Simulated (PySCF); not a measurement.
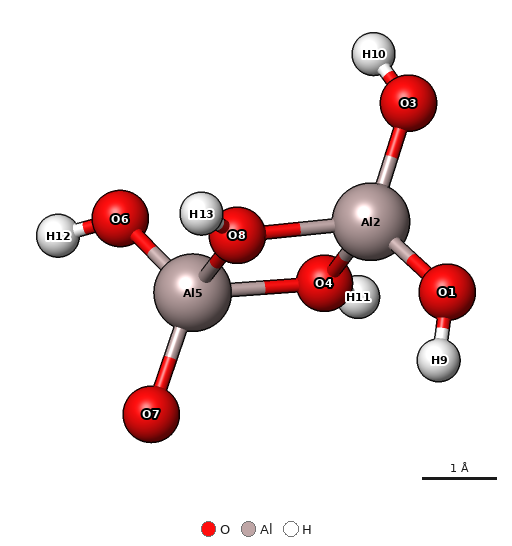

The structure as given in the input (ball-and-stick view, seen at a tilt; atoms are numbered from 1 in the order of the input). Sticks mark near contacts. Bond lengths as drawn: Al–O 1.70 to 1.86 Å and H–O 0.96 Å.

# Al2H5O6: EPR calculation

Al2H5O6, multiplicity 2, SMILES [O][Al-]1([OH])[OH+][Al-]([OH])([OH])[OH+]1, computed with UKS BHandHLYP, IGLO-III on Al O, pcH-1 on H, non-relativistic, mean-field spin-orbit, GIAO (PySCF 2.14.0).

### Log
```
UKS, coarse grid
  cycle   1  E = -939.22337421  |g| = 1.02e+00
  cycle   2  E = -939.11374238  |g| = 1.19e+00
  cycle   3  E = -939.58642682  |g| = 8.08e-02
  cycle   4  E = -939.58837551  |g| = 4.85e-02
  cycle   5  E = -939.58919886  |g| = 6.70e-03
  cycle   6  E = -939.58923217  |g| = 3.29e-03
  cycle   7  E = -939.58923931  |g| = 1.61e-03
  cycle   8  E = -939.58924240  |g| = 5.91e-04
UKS, final grid
  cycle   1  E = -939.58920117  |g| = 4.80e-04
  cycle   2  E = -939.58920147  |g| = 4.65e-04
  cycle   3  E = -939.58920165  |g| = 2.33e-04
  cycle   4  E = -939.58920208  |g| = 1.92e-04
  cycle   5  E = -939.58920230  |g| = 1.68e-04
  cycle   6  E = -939.58920271  |g| = 1.43e-04
  cycle   7  E = -939.58920304  |g| = 1.28e-04
  cycle   8  E = -939.58920319  |g| = 1.25e-04
  cycle   9  E = -939.58920335  |g| = 1.21e-04
  cycle  10  E = -939.58920437  |g| = 9.84e-05
  cycle  11  E = -939.58920578  |g| = 5.78e-05
  cycle  12  E = -939.58920608  |g| = 3.47e-05
  cycle  13  E = -939.58920613  |g| = 2.11e-05
  cycle  14  E = -939.58920614  |g| = 9.13e-06
  cycle  15  E = -939.58920614  |g| = 2.89e-06
E = -939.58920614 Eh   <S^2> = 0.7535 (exact 0.7500)
g shifts (ppm)      1          2          3
  rmc          -284       -284       -284
  gc            -17         51         50
  oz_so         117      15306      82401
  total        -184      15073      82167
hyperfine (MHz)  atom isotope    a_iso     a_fc   dipolar eigenvalues
    0   17O       0.03       0.03     -0.22      0.11      0.11
    1  27Al      -0.27      -0.27     -0.35     -0.28      0.63
    2   17O       0.00       0.00     -0.16      0.07      0.09
    3   17O      -0.15      -0.15     -1.29      0.54      0.75
    4  27Al     -50.19     -50.19     -3.01      0.55      2.45
    5   17O       0.23       0.23     -5.60      2.72      2.88
    6   17O     -53.00     -53.00   -263.49    130.01    133.48
    7   17O      -0.63      -0.63     -1.61      0.70      0.91
    8    1H       0.00       0.00     -0.95     -0.93      1.88
    9    1H      -0.00      -0.00     -0.44     -0.41      0.85
   10    1H      -0.05      -0.05     -1.76     -1.63      3.39
   11    1H      -0.33      -0.33     -3.76     -1.63      5.38
   12    1H      -0.15      -0.15     -1.90     -1.67      3.57
```

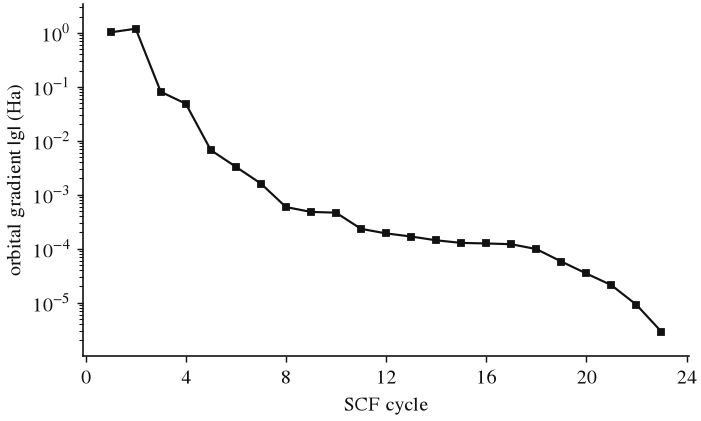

Convergence of the self-consistent field: orbital gradient |g| against the SCF cycle. All cycles printed in the log are drawn one after another.

This output came from the following input.

### The input
```
{"job": {"kind": "epr", "xc": "BHandHLYP"}, "charge": 0, "multiplicity": 2}
O     -1.004286    -1.721682    -1.933287
Al     0.067273    -0.602106    -1.236582
O      1.399099    -0.178340    -2.205427
O     -0.752421     0.838552    -0.388034
Al    -0.285295     0.509232     1.353033
O      0.817169     1.642456     1.984525
O     -1.640355     0.075779     2.384158
O      0.489125    -0.941719     0.545514
H     -1.809904    -2.057782    -1.543869
H      2.096818     0.425914    -1.954834
H     -1.181077     1.606477    -0.770427
H      0.792694     2.033718     2.857391
H      1.022117    -1.643868     0.922740
```

The first line tells a small driver script what to run in PySCF; the rest is the geometry in Å.

Command:
```bash
OMP_NUM_THREADS=1 python <driver script> task.json out
```

### Key numbers

```csv
quantity,value
outcome,converged
total energy,−939.589206 hartree
⟨S²⟩,0.754
isotropic g,2.0347
hardware,"1 CPU thread, shared host"
wall time,85 s
peak memory,1.4 GiB
```

### Remarks

Checks after the run noted: orbitally degenerate or nearly so: second-order g, spin-orbit hyperfine and D do not apply.

Hardware: one thread of Intel Xeon 6975P-C. The machine was shared with other jobs.
